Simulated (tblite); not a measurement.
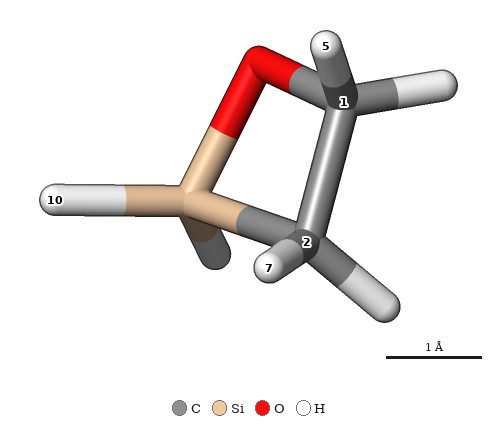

Figure 1. The structure as given in the input (stick view, seen at a tilt; atoms are numbered from 1 in the order of the input). Bond lengths as drawn: C–C 1.53 Å, C–H 1.08 to 1.09 Å, C–O 1.43 Å, C–Si 1.91 Å, H–Si 1.46 Å and O–Si 1.66 Å.

# Run report: C$_{2}$H$_{6}$OSi, polarizability calculation

C$_{2}$H$_{6}$OSi, SMILES C1C[SiH2]O1, computed with GFN1-xTB, R-SCC (tblite 0.8.0).

The geometry comes from this level: GFN2-xTB.

## Input (job.py)
```python
# GFN1-xTB finite-field polarizability
import json
import numpy as np
from tblite.interface import Calculator
from tblite.library import ffi
from tblite.interface import symbols_to_numbers

symbols = list(map(str, np.loadtxt("molecule.xyz", skiprows=2, usecols=0, dtype=str, ndmin=1)))
numbers = np.array(symbols_to_numbers(symbols))
positions = np.loadtxt("molecule.xyz", skiprows=2, usecols=(1, 2, 3), ndmin=2) / 0.529177210903

def dipole(field):
    calculator = Calculator("GFN1-xTB", numbers, positions, charge=0, uhf=0)
    calculator.set("verbosity", 0)
    calculator.set("accuracy", 0.01)
    calculator.add("electric-field", ffi.new("double[3]", list(field)))
    return calculator.singlepoint()

F = 0.001  # field step, atomic units
sp = dipole([0.0, 0.0, 0.0])
alpha = np.array([(dipole(F * v).get('dipole') - dipole(-F * v).get('dipole')) / (2 * F) for v in np.eye(3)])
print(f"E = {sp.get('energy'):.8f} Eh")
print("polarizability tensor (bohr^3)")
for row in alpha:
    print("".join(f"{v:12.4f}" for v in row))
w = np.linalg.eigvalsh((alpha + alpha.T) / 2)
print("principal values", np.round(w, 3), " isotropic %.3f" % w.mean())
out = {k: np.asarray(sp.get(k)).tolist() for k in ("energy", "gradient", "charges", "dipole", "orbital-energies", "orbital-occupations")}
out.update(symbols=symbols, positions=(positions * 0.529177210903).tolist(), alpha=alpha.tolist())
json.dump(out, open("results.json", "w"))
```

## File molecule.xyz
```
10

C     -0.823480     0.544430    -0.535550
C     -0.353830    -0.842330    -0.090830
Si     1.135080     0.116910     0.625520
O      0.249800     1.351660    -0.034760
H     -0.890900     0.671270    -1.616530
H     -1.757880     0.871710    -0.077200
H     -0.166360    -1.520550    -0.917010
H     -1.028850    -1.324040     0.608800
H      1.218570     0.202660     2.078760
H      2.417850    -0.071710    -0.041210
```

Command:
```bash
python job.py
```

## Output
```
E = -14.05716900 Eh
polarizability tensor (bohr^3)
     36.7976      0.6740      3.4298
      0.6739     31.5253      0.2625
      3.4297      0.2625     32.4537
principal values [30.556 31.464 38.756]  isotropic 33.592
```

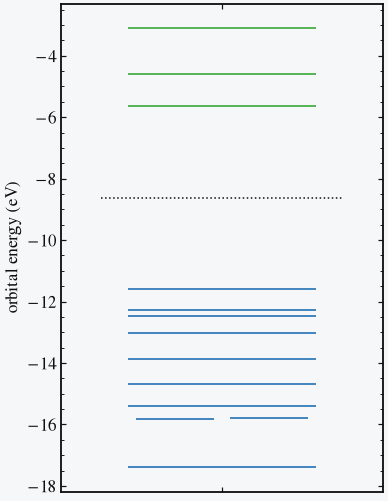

Figure 2. Orbital energies near the frontier; the dotted line parts filled from empty levels, and levels within 0.02 eV of each other stand side by side. Highest filled −11.60 eV, lowest empty −5.64 eV, 5.96 eV apart.

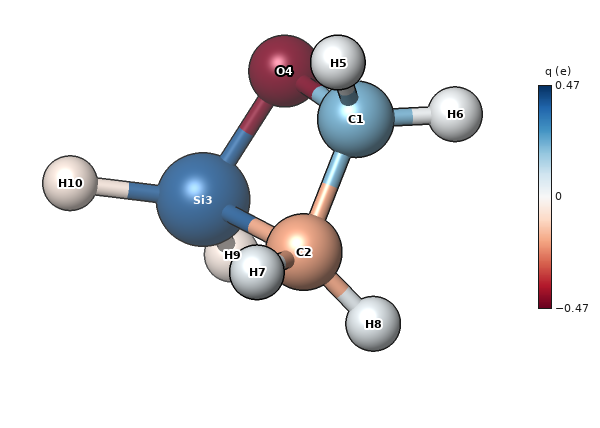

Figure 3. Mulliken charges, as the colour of each atom (ball-and-stick view, seen at a tilt; atoms are numbered from 1 in the order of the input). By element: C −0.19 to +0.22, Si +0.40, O −0.44 and H −0.05 to +0.04 e.

## Summary

| quantity | value |
| --- | --- |
| outcome | converged |
| total energy | −14.057169 hartree |
| basis functions | 33 |
| largest force | 1.256 eV/Å |
| HOMO | −11.60 eV |
| LUMO | −5.64 eV |
| dipole moment | 1.76 D |
| hardware | 1 thread of Intel Xeon @ 2.50GHz (Skylake/Cascade Lake), 189 GiB of memory available, shared host |
| peak memory | 0.067 GiB |

The tblite run behind this (10 atoms in its input) needed 0.38 s of wall time on one thread of Intel Xeon at 2.5 GHz (Skylake/Cascade Lake). The machine was shared with other jobs, which can slow a run.
